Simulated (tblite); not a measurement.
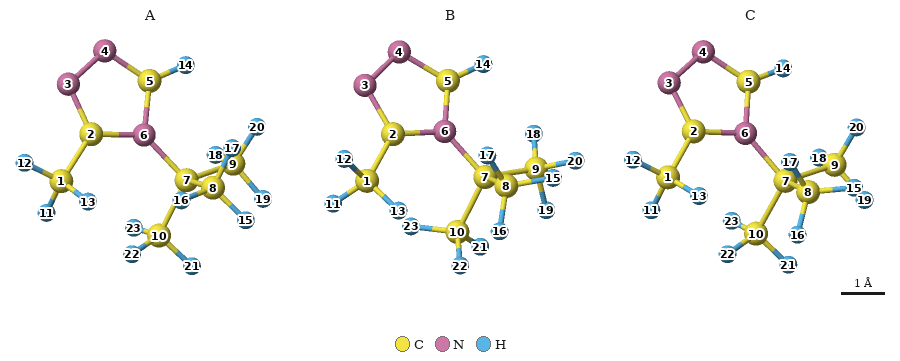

3 geometries from one relaxation of C7H13N3, in shuffled order. The picture is a ball-and-stick view, seen at a tilt.

Computed with tblite, GFN2-xTB geometry optimisation, gas phase. 

Put them in the order of the run, from the start to the converged end.

Answer. B, C, A. They are steps 0, 74, 226, at +113.0 kJ/mol, +9.95 kJ/mol relative to the last. After 226 geometry steps the energy has fallen by 113.0 kJ/mol. H17 moves most after the best rigid fit: 1.14 Å. Largest moves by element: H 1.14 Å, N 0.32 Å, C 0.25 Å. Near-neighbour distances that change, for instance: N4–C5 1.349 → 1.295 Å, C9–H19 1.133 → 1.087 Å, C2–N3 1.348 → 1.302 Å, C7–C9 1.491 → 1.532 Å. Bond angles that change, for instance: C2–N6–C7 122.6° → 130.3°, H16–C8–H17 114.2° → 108.3°, H19–C9–H20 103.1° → 107.9°. Among other motions, torsion angles change about C7–C8 by about 65°, C7–C10 by about 50°, C7–C9 by about 40°.
